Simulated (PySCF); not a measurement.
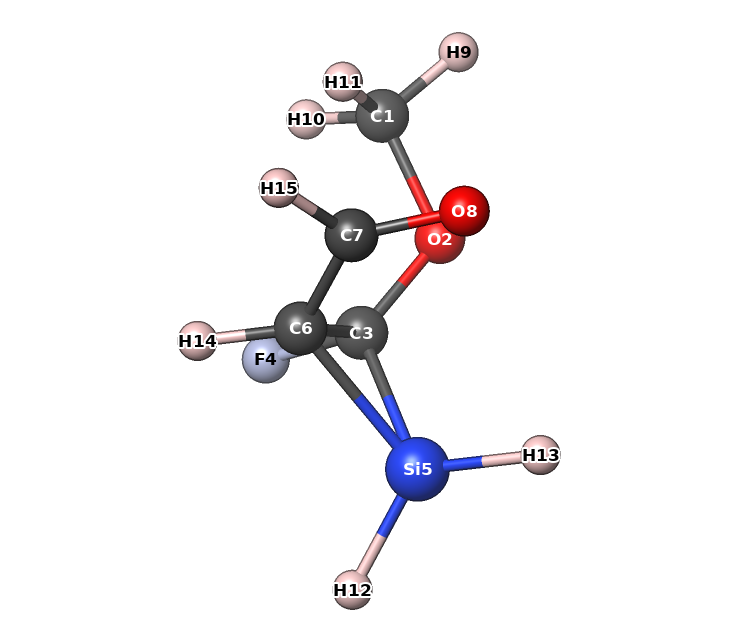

Computed geometry: GFN2-xTB optimisation. No frequency run is at hand to confirm it as a minimum. Properties computed with B3LYP/pcJ-1 indirect spin-spin coupling, non-relativistic, gas phase (PySCF 2.14.0). Isotopes: 13C, 19F, 1H, 17O, 29Si.

Give the spin–spin coupling constants of these pairs, with the number of bonds between them: C3/Si5, C3/F4, Si5/C6, Si5/H12, Si5/H13, O2/F4, F4/C6, Si5/C7, Si5/H14, C1/F4, C1/Si5, F4/H12, F4/H13, Si5/H15.

| pair | bonds apart | J (Hz) |
| --- | --- | --- |
| C3, Si5 | 1 | −64.3 |
| C3, F4 | 1 | −351.0 |
| Si5, C6 | 1 | −11.7 |
| Si5, H12 | 1 | −283.1 |
| Si5, H13 | 1 | −328.4 |
| O2, F4 | 2 | −15.9 |
| F4, C6 | 2 | 9.7 |
| Si5, C7 | 2 | 4.2 |
| Si5, H14 | 2 | 2.0 |
| C1, F4 | 3 | 4.7 |
| C1, Si5 | 3 | −7.1 |
| F4, H12 | 3 | 2.0 |
| F4, H13 | 3 | 5.4 |
| Si5, H15 | 3 | −2.3 |

Density functionals are unreliable for couplings to fluorine, so those rows may be far off.

The geometry is semi-empirical. Around Si such bond lengths and angles can be off by a tenth of an ångström or more and by several degrees, and values that hang on the shape move with them.

The B3LYP/pcJ-1 indirect spin-spin coupling run behind this (15 atoms in its input) needed 2 min of wall time on one thread of AMD EPYC 7R43, with a peak memory of 1.2 GiB. The host was shared with other jobs.
